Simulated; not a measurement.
**Single-point calculation of NaGdSe2**

System: NaGdSe2 (R-3m, 4 atoms in the cell).
Method: DFT PBE+U, scalar-relativistic, plane waves, PAW, Ueff = 6 eV on Gd f, spin-polarised.

The structure was built on a prototype by a generator; it need not be a known phase. It belongs to a series of runs on one base structure; here: coarse mesh, to find the state of the open shells. Figures and captions count atoms from 1; the log counts them from 0 in places.

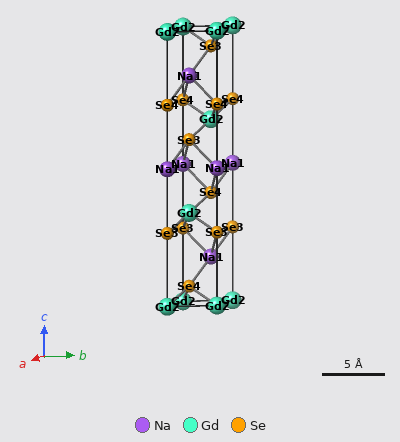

*The input geometry (ball-and-stick view of the cell 3 times as large as that of the calculation, set on its symmetry axes, seen slightly off an axis; atoms are numbered from 1 in the order of the input). An atom can appear more than once, as a periodic image.*

Near neighbours in the periodic cell (some may lie outside the picture): Na has 6 Se at 3.30 Å; Gd has 6 Se at 2.83 Å; Se has 3 Gd at 2.83 Å and 3 Na at 3.30 Å.

**The input**
```yaml
crystal:
  lattice:
    - [2.0771170105, 1.1992240652, 7.5407273716]
    - [-2.0771170105, 1.1992240652, 7.5407273716]
    - [0.0, -2.3984481304, 7.5407273716]
  atoms:
    - { symbol: Na, position: [0.5, 0.5, 0.5] }
    - { symbol: Gd, position: [0.0, 0.0, 0.0], spin: 7.0 }
    - { symbol: Se, position: [0.2667, 0.2667, 0.2667] }
    - { symbol: Se, position: [0.7333, 0.7333, 0.7333] }
basis:
  ecutwfc: 420
  ecutrho_ratio: 4
kpoints:
  mp_grid: { grid: [4, 4, 4] }
hamiltonian:
  xc: pbe
  hubbard: { sites: [{ species: Gd, l: f, u_eff: 6.0 }] }
scf:
  occupations: { method: gaussian, width: 0.05 }
output:
  forces: true
  stress: true
  eigenvalues: true
  populations: true
  hubbard: { sites: [{ species: Gd, l: f }] }
magnetization:
  spin_polarized: true
```

Run on 2 threads of Arm Neoverse V2, 24 GiB of memory available, shared host.

Launch command:
```bash
dft run input.yaml --threads 2 --pin off --max-ram 2662MiB --backend cpu --events-out ev --progress --plain --runs-dir out
```

**The program's output**
```
basis.fft_grid_basis auto: the FFT boxes are laid along the combinations [[1, 0, -1], [0, 1, -1], [0, 0, 1]] of the cell's own vectors, 4.154, 4.154 and 7.913 Å long. The dense box has 30×30×54 points. Along the cell's own vectors, as sized, it would have 54×54×54, 3.24 times as many. Of the 12 symmetry operations that the crystal satisfies within crystal.symmetry.tolerance (time reversal apart; of a slab, those that keep its plane) the dense box along the cell's own vectors carries 12, and the one as laid loses 8 of those. basis.fft_grid_basis: typed keeps the cell's own vectors: state it where this run's energies or levels are differenced outside the engine with another run's, or held beside a run that keeps those vectors.
Na: projections on atomic orbitals take those of the free atom [He] 2s2 2p6 3s1, of charge +0.00 (hamiltonian.pseudopotentials.projection_atoms); the dataset's partial waves leave at most 1.8e-8 of an orbital's norm unspanned inside its sphere
Gd: projections on atomic orbitals take those of the free atom [Kr 4d10] 4f7 5s2 5p6 5d1 6s2, of charge +0.00 (hamiltonian.pseudopotentials.projection_atoms); the dataset's partial waves leave at most 2.5e-4 of an orbital's norm unspanned inside its sphere
Se: projections on atomic orbitals take those of the free atom [Ar] 3d10 4s2 4p4, of charge +0.00 (hamiltonian.pseudopotentials.projection_atoms); the dataset's partial waves leave at most 2.3e-6 of an orbital's norm unspanned inside its sphere
Engine: dft, aarch64-unknown-linux-gnu
Pseudopotentials: kind: paw
Pseudopotential: Na, paw, valence charge 9, recommended cutoff 420 eV (normal), Na.paw
Pseudopotential: Gd, paw, valence charge 18, recommended cutoff 420 eV (normal), Gd.paw
Pseudopotential: Se, paw, valence charge 16, recommended cutoff 420 eV (normal), Se.paw
Functional definition: PBE
  parameter kappa = 0.804
  parameter beta = 0.06672455060314922
  exchange = pbe_x(kappa = kappa, mu = beta*pi^2/3)
  correlation = pbe_c(beta = beta)
Crystal: 4 atoms, lattice volume = 112.700 Å³
Basis set: ecut = 420 eV, 2191 PW (Γ), FFT grids on a1−a3, a2−a3, a3, exchange–correlation on 60×60×108 points (8 copies of the dense FFT grid, shifted against one another)
Bands: 40, of which v1, the nominal top of the filled ones, is band 30 counted from 1 (29 counted from 0)
Symmetry: 12 space group operations
Space group: R-3m (ITA 166), of the structure as read, at distance tolerance 4.8e-5 Å
Magnetic group: BNS 166.97 (UNI 1327), of the structure as read, at distance tolerance 4.8e-5 Å
k-points: 13 of 64
Non-local potential: Na, projectors of the file, l = 0: 3, l = 1: 2, l = 2: 1
Non-local potential: Gd, projectors of the file, l = 0: 3, l = 1: 2, l = 2: 2, l = 3: 3
Non-local potential: Se, projectors of the file, l = 0: 2, l = 1: 2, l = 2: 3, l = 3: 1
PAW form: soft (Blöchl's): semilocal exchange-correlation on the pseudo side does not see the compensation charge
PAW one-centre angular grid: Na, 110 points (default); XC on 64 Gauss nodes
PAW one-centre angular grid: Gd, 590 points (default); XC on 64 Gauss nodes
PAW one-centre angular grid: Se, 590 points (default); XC on 64 Gauss nodes
Initial density: superposition of atomic densities (chi_scale 0.1, normalization cell, long waves kept (reshape's long-wave potential 0.03 eV rms))
Starting moments: Σ|m| = 7 μB on 1 of 4 sites
Initial wavefunctions: pseudopotential atomic-orbital guess
Functional: x = pbe(κ = 0.804, μ = 0.2195149727645171), c = pbe(β = 0.06672455060314922)
SCF iter   1: F=—  HF=-21764.885239 eV  |F-HF|=—  |Δ(HF+E_count)|=         —  Δρ=3.88e-2 (↑3.88e-2 ↓2.87e-2)  dr2=9.04e0  dr2_m=1.79e-1  M=7.000 μB ∫|m|=7.012 μB  β_m=0.30  ethr=3.10e-3  ⟨swp⟩=6.1  Hψ=4129  notcnv=0  defer=2
Mixer restart at iter 1: flushing history
preconditioner: auto → Resta (q_TF=auto, 2.449 Å⁻¹)  ε∞=4.6  [insulator: Δε(μ)=0.268 eV  Ē_g=8.831 eV  σ=0.050 eV  W_gap=1.00  n_scr=28 (ndim 8)  ℏωp=16.8 eV  f_vac=0.060  D(μ)=0.00/eV (n_scr^D=0)  ε∞_Penn≈4.6]
spin=Collinear: Resta preconditioning applied to the charge; magnetization (m = ρ↑ − ρ↓) channel mixes plain (no charge-response kernel on spin).
SCF iter   2: F=—  HF=-21763.074485 eV  |F-HF|=—  |Δ(HF+E_count)|=    1.81e0  Δρ=2.17e-2 (↑2.17e-2 ↓1.98e-2)  dr2=1.90e0  dr2_m=1.48e-1  M=7.000 μB ∫|m|=7.034 μB  β_m=0.42  ethr=3.10e-3  ⟨swp⟩=3.2  Hψ=2005  notcnv=0  defer=65
SCF iter   3: F=—  HF=-21762.767829 eV  |F-HF|=—  |Δ(HF+E_count)|=   3.07e-1  Δρ=1.24e-2 (↑9.81e-3 ↓1.24e-2)  dr2=1.95e-1  dr2_m=7.21e-2  M=7.000 μB ∫|m|=7.089 μB  β_m=0.61  ethr=3.10e-3  ⟨swp⟩=3.0  Hψ=1798  notcnv=0  defer=65
SCF iter   4: F=—  HF=-21763.062649 eV  |F-HF|=—  |Δ(HF+E_count)|=   2.95e-1  Δρ=5.25e-3 (↑1.93e-3 ↓5.25e-3)  dr2=4.91e-2  dr2_m=5.66e-3  M=7.000 μB ∫|m|=7.158 μB  β_m=0.74  ethr=3.31e-4  ⟨swp⟩=3.1  Hψ=2020  notcnv=0  defer=64
SCF iter   5: F=—  HF=-21763.111752 eV  |F-HF|=—  |Δ(HF+E_count)|=   4.91e-2  Δρ=1.04e-3 (↑6.29e-4 ↓1.04e-3)  dr2=4.43e-3  dr2_m=1.05e-4  M=7.000 μB ∫|m|=7.185 μB  β_m=0.72  ethr=8.31e-5  ⟨swp⟩=2.7  Hψ=1840  notcnv=0  defer=64
SCF iter   6: F=—  HF=-21763.111433 eV  |F-HF|=—  |Δ(HF+E_count)|=   3.18e-4  Δρ=3.39e-4 (↑3.08e-4 ↓3.39e-4)  dr2=5.85e-4  dr2_m=3.03e-6  M=7.000 μB ∫|m|=7.190 μB  β_m=0.76  ethr=7.51e-6  ⟨swp⟩=2.0  Hψ=2018  notcnv=0  defer=64
SCF iter   7: F=—  HF=-21763.111816 eV  |F-HF|=—  |Δ(HF+E_count)|=   3.82e-4  Δρ=1.31e-4 (↑1.31e-4 ↓1.23e-4)  dr2=1.26e-4  dr2_m=1.48e-7  M=7.000 μB ∫|m|=7.191 μB  β_m=0.88  ethr=9.92e-7  ⟨swp⟩=2.0  Hψ=1784  notcnv=0  defer=64
SCF iter   8: F=—  HF=-21763.111976 eV  |F-HF|=—  |Δ(HF+E_count)|=   1.61e-4  Δρ=5.13e-5 (↑4.21e-5 ↓5.13e-5)  dr2=1.39e-5  dr2_m=4.08e-7  M=7.000 μB ∫|m|=7.191 μB  β_m=0.92  ethr=2.13e-7  ⟨swp⟩=2.0  Hψ=1521  notcnv=0  defer=64
SCF iter   9: F=—  HF=-21763.111990 eV  |F-HF|=—  |Δ(HF+E_count)|=   1.37e-5  Δρ=1.82e-5 (↑1.82e-5 ↓1.82e-5)  dr2=1.85e-6  dr2_m=8.38e-9  M=7.000 μB ∫|m|=7.191 μB  β_m=0.96  ethr=2.36e-8  ⟨swp⟩=2.0  Hψ=1807  notcnv=0  defer=64
SCF iter  10: F=—  HF=-21763.111992 eV  |F-HF|=—  |Δ(HF+E_count)|=   2.16e-6  Δρ=1.36e-5 (↑1.36e-5 ↓6.08e-6)  dr2=4.72e-7  dr2_m=3.08e-8  M=7.000 μB ∫|m|=7.191 μB  β_m=0.78  ethr=3.13e-9  ⟨swp⟩=2.0  Hψ=1743  notcnv=0  defer=64
SCF iter  11: F=—  HF=-21763.111992 eV  |F-HF|=—  |Δ(HF+E_count)|=   1.68e-7  Δρ=3.93e-6 (↑3.57e-6 ↓3.93e-6)  dr2=6.66e-8  dr2_m=5.47e-9  M=7.000 μB ∫|m|=7.191 μB  β_m=0.75  ethr=8.00e-10  ⟨swp⟩=3.0  Hψ=1990  notcnv=0  defer=64
SCF iter  12: F=-21763.111992 eV  HF=-21763.111992 eV  |F-HF|=9.25e-9  |Δ(HF+E_count)|=   3.05e-8  Δρ=1.58e-6 (↑1.58e-6 ↓1.45e-6)  dr2=1.74e-8  dr2_m=3.15e-10  M=7.000 μB ∫|m|=7.191 μB  ethr=1.13e-10  ⟨swp⟩=9.8  Hψ=4651  notcnv=0
SCF 1 converged in 12 iterations: F = -21763.111992 eV  dr2 = 1.74e-8
  greatest PAW one-centre occupation: 1.000 electrons in one spin orbital (limit 2), on the Se atom at site 3 (counted from 0), in its partial waves of l = 2
```

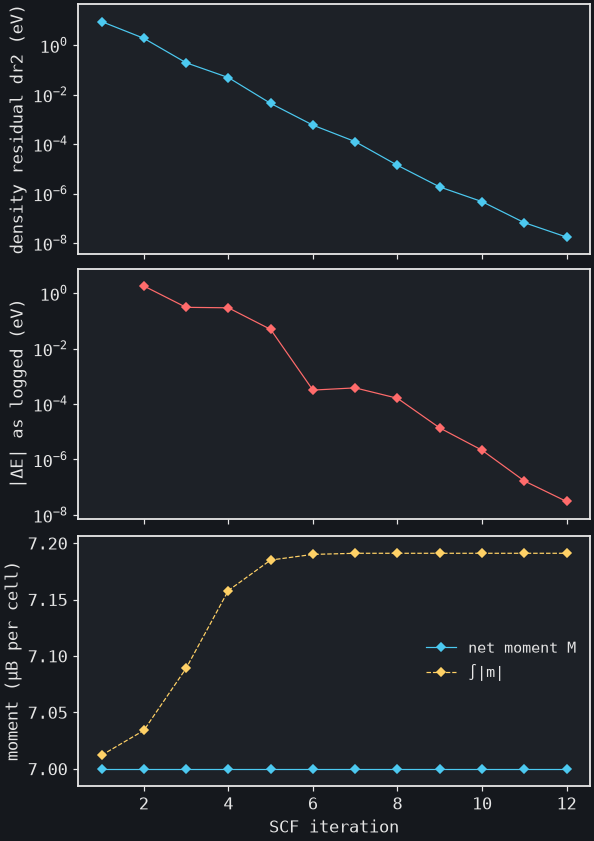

*Convergence of the self-consistent field: density residual dr2, size of the energy change and magnetic moment against the SCF iteration.*

The residual falls at every step. The net moment stays at 7.0 μB per cell.

```
SCF converged after 12 iterations
Magnetization: 7.0000 μB (33.0000 up, 26.0000 down)
Absolute magnetization: 7.1872 μB (∫|ρ↑−ρ↓|, with the PAW one-centre terms)
Spin contamination: 0.0114 ħ² per cell (⟨S²⟩ above its minimum at these occupations)
Per-site moments (μB) at R_I (Å): [(-0.0030511305289529444, 1.3602244257327754), (6.990139128856035, 1.1685319244218604), (-0.03347897823721281, 1.1685319244218604), (-0.033478978237212936, 1.1685319244218604)]
Free energy (F): -21763.111992 eV
Harris-Foulkes:  -21763.111992 eV  (|F-HF|=9.25e-9)
Internal energy: -21763.111992 eV  (E = F + TS)
E sigma→0 (E₀):  -21763.111992 eV
Fermi energy:    7.702201 eV
--- Per-component energies (eV) ---
  E_band       = -1095.525744
  E_kinetic    = 766.217177
  E_local      = -9550.756216  (includes V_loc(G=0)·N_el)
  E_nonlocal   = -793.077203
  E_hartree    = 4354.194312
  E_xc         = -484.556974
  E_vxc        = -504.395027  (∫ρ·V_xc dr)
  E_hubbard    = 0.125549  (on-site DFT+U / exact-exchange correction)
  E_vhub       = -20.860097  (the Hubbard potential's part of the band-sum identity)
  E_paw        = -10532.132340  (= ΣΔE_a)
  E_vpaw       = 298.955979  (= ΣTr[D̂ρ^β])
  E_aug_tail   = -0.001214  (compensation charges beyond the density's cutoff)
  E_ewald      = -5523.125084
  E_smearing   = -0.000000  (= −TS)
  E_closure    = -0.000000  (closes the sum)
  Σ components = -21763.111992   (vs F -21763.111992, Δ=0.00e0)
--- Forces (eV/Å), atoms counted from 1 ---
  atom   1  Na     0.00000000    -0.00000000     0.00000000
  atom   2  Gd    -0.00000000     0.00000000     0.00000000
  atom   3  Se     0.00000000    -0.00000000    -1.24000523
  atom   4  Se     0.00000000     0.00000000     1.24000523
  max |Σ_I F_I| component: 6.66e-16 eV/Å
--- Stress (GPa, compression-positive) ---
        3.056858       0.000000       0.000000
        0.000000       3.056858       0.000000
        0.000000       0.000000       0.297604
  P = ⅓ Tr σ = 2.1371 GPa (21.371 kbar)
--- Band table (eV; the first three rows and the last of 26) ---
  k-point 0 ↑: bands = ["-45.0621", "-39.2756", "-39.2756", "-39.2756", "-39.2755", "-39.2755", "-39.2755", "-39.2611", "-39.2611", "-39.2610", "-39.2610", "-37.7646", "-16.9795", "-16.9795", "-16.9521", "-15.2211", "-15.0806", "-15.0806", "-5.2689", "-4.4596", "-0.4494", "-0.4494", "-0.4394", "-0.4169", "-0.4169", "-0.3958", "-0.3825", "3.3047", "4.7780", "4.7780", "6.2769", "6.8333", "6.8333", "9.0856", "9.4630", "9.4630", "9.9644", "11.7800", "12.3741", "12.3741"]
  k-point 1 ↑: bands = ["-45.0620", "-39.2765", "-39.2757", "-39.2756", "-39.2755", "-39.2755", "-39.2754", "-39.2613", "-39.2611", "-39.2610", "-39.2609", "-37.7598", "-16.9836", "-16.9805", "-16.9513", "-15.1981", "-15.1813", "-15.1010", "-4.9131", "-4.5278", "-0.4356", "-0.4322", "-0.4307", "-0.4262", "-0.4194", "-0.4039", "-0.4018", "3.8461", "4.3454", "4.8587", "4.9826", "6.1994", "6.4269", "9.1570", "9.8586", "10.4316", "10.9429", "11.8807", "12.2667", "13.0313"]
  k-point 2 ↑: bands = ["-45.0619", "-39.2774", "-39.2758", "-39.2756", "-39.2754", "-39.2754", "-39.2754", "-39.2614", "-39.2610", "-39.2609", "-39.2608", "-37.7550", "-16.9878", "-16.9815", "-16.9505", "-15.2878", "-15.1652", "-15.1214", "-4.7239", "-4.3992", "-0.4473", "-0.4322", "-0.4263", "-0.4252", "-0.4100", "-0.4090", "-0.3766", "3.3457", "4.5374", "4.8403", "5.0043", "5.5908", "6.0054", "8.8706", "10.8819", "11.0374", "11.7510", "11.9794", "12.3212", "12.6203"]
  k-point 12 ↓: bands = ["-45.0629", "-39.2812", "-39.2812", "-39.2811", "-39.2811", "-39.2810", "-39.2810", "-39.2672", "-39.2672", "-39.2672", "-39.2672", "-34.6806", "-16.9801", "-16.9801", "-16.9531", "-13.0411", "-12.8359", "-12.8359", "-5.2181", "-4.4217", "3.8979", "4.9559", "4.9559", "5.0326", "6.5987", "6.5987", "10.1770", "10.1770", "10.3666", "10.4526", "10.7776", "10.8212", "10.8212", "10.9071", "11.0056", "11.0056", "11.3522", "12.1830", "12.3787", "12.9762"]
Occupation matrices written to [file]
--- Löwdin populations: 4 sites ---
  site symbol       q [e]    m [muB]
     0     Na      8.3106    -0.0034
     1     Gd     17.4307     7.0884
     2     Se     16.5858    -0.0447
     3     Se     16.5858    -0.0447
  spilling = 0.001477 (of n_electrons = 59.000000)
--- Occupation matrices: 1 shell (run DFT+U table (all-electron-ortho-atomic); ε = 2.13e-4) ---
  Gd1 f_4F: site group D3d (-3m)
  Gd1 f_4F up     Tr n = 6.9974  λ = 0.999 0.999 1.000 1.000 1.000 1.000 1.000  [7× z3 0.14 (T1u 0.43) Eu(0.57)]
  Gd1 f_4F dn     Tr n = 0.0396  λ = 0.000 0.003 0.003 0.004 0.009 0.009 0.012  [z3 0.59 (A2u 1.00) A2u(1.00) | 2× xz2 0.43 (T2u 1.00) Eu(1.00) | x(x2-3y2) 1.00 (T2u 1.00) A1u(1.00) | 2× z(x2-y2) 0.43 (T1u 1.00) Eu(1.00) | y(3x2-y2) 0.59 (T1u 1.00) A2u(1.00)]
  Tr n, λ and their labels are of the run-group-symmetrised matrices; stabiliser: 12 of 24 elements of G0×{1,Θ} (closed), max defect 3.2e-15 at τ = 4.5e-5
```

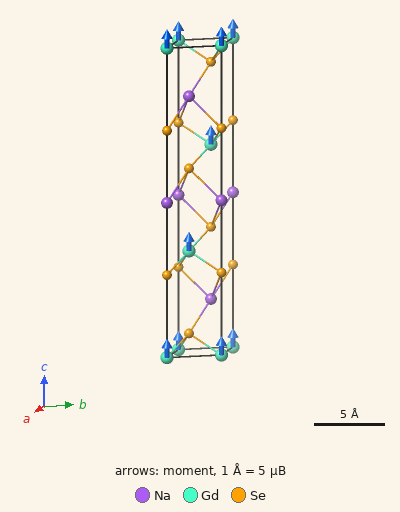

*Magnetic moments of the sites as blue arrows (ball-and-stick view of the cell 3 times as large as that of the calculation, set on its symmetry axes, seen slightly off an axis); small moments hardly show. The run is collinear, so the axis drawn is arbitrary.*

Site moments: Gd2 (6.99 μB). They are counted near the atoms and needn't add up to the moment of the cell. Atoms are counted from 1 in the order of the input.

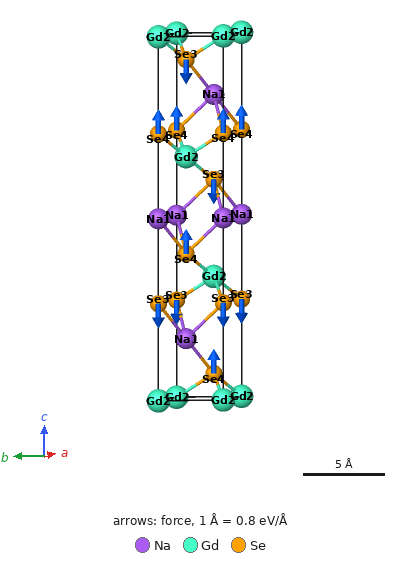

*Forces on the atoms as blue arrows (ball-and-stick view of the cell 3 times as large as that of the calculation, set on its symmetry axes, seen at an oblique angle; atoms are numbered from 1 in the order of the input).*

The largest act on Se3, Se4 (1.24 eV/Å). The geometry is not a stationary point of this energy.

**Key numbers**

| quantity | value |
| --- | --- |
| outcome | converged |
| space group (tolerance 0.01 Å) | R-3m (166) |
| electrons treated | 59 |
| free energy | −21763.1120 eV |
| Fermi energy | 7.702 eV |
| gap on the k-point mesh | 1.74 eV |
| net moment of the cell | 7.00 μB |
| integrated absolute moment | 7.19 μB |
| pressure | 2.14 GPa |
| largest force (length of the vector) | 1.240 eV/Å |
| wall time | 6.7 s (CPU time 13 s) |
| peak memory | 0.51 GiB |

**Remarks**

DFT+U on an f shell has many self-consistent states, and spin–orbit coupling is left out here.
